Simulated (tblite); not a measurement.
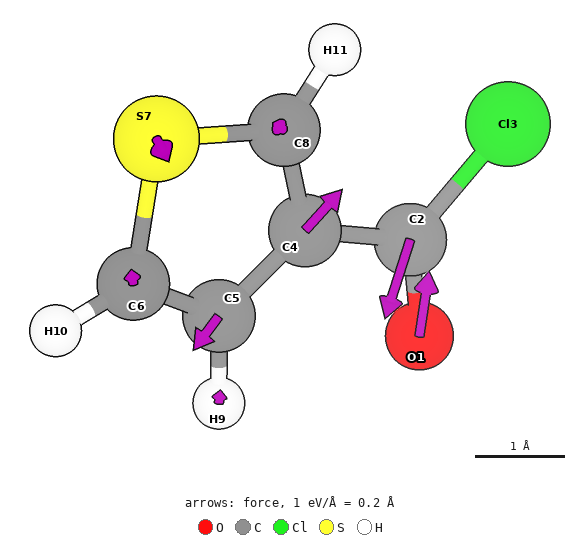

Starting geometry of C$_{5}$H$_{3}$ClOS with the computed forces as purple arrows. A ball-and-stick model, seen at a tilt.

Computed with GFN2-xTB geometry optimisation, gas phase in tblite 0.8.0. 

### What follows when this structure is relaxed?

It isn't relaxed: the largest force vector, on C2, is 4.96 eV/Å. The final displacements follow the starting forces only in part (cosine between the two patterns 0.69). After 22 geometry steps the energy has fallen by 44.2 kJ/mol. The largest move after the best rigid fit is that of C2, 0.10 Å. By element the largest moves are C 0.10 Å, O 0.08 Å, Cl 0.06 Å, S 0.05 Å, H 0.03 Å. Among the contacts that change: O1–C2 1.263 → 1.189 Å, C2–Cl3 1.714 → 1.781 Å, C6–S7 1.784 → 1.726 Å, C4–C5 1.379 → 1.428 Å. Among the angles between lasting bonds that change: O1–C2–C4 115.3° → 127.7°, Cl3–C2–C4 120.1° → 113.1°, C2–C4–C8 121.1° → 126.8°.

Timing: the GFN2-xTB geometry optimisation behind this (11 atoms in its input) took 0.12 s on one thread of Arm Neoverse V2, with a peak memory of 0.18 GiB. The host was shared, so the time is rough.
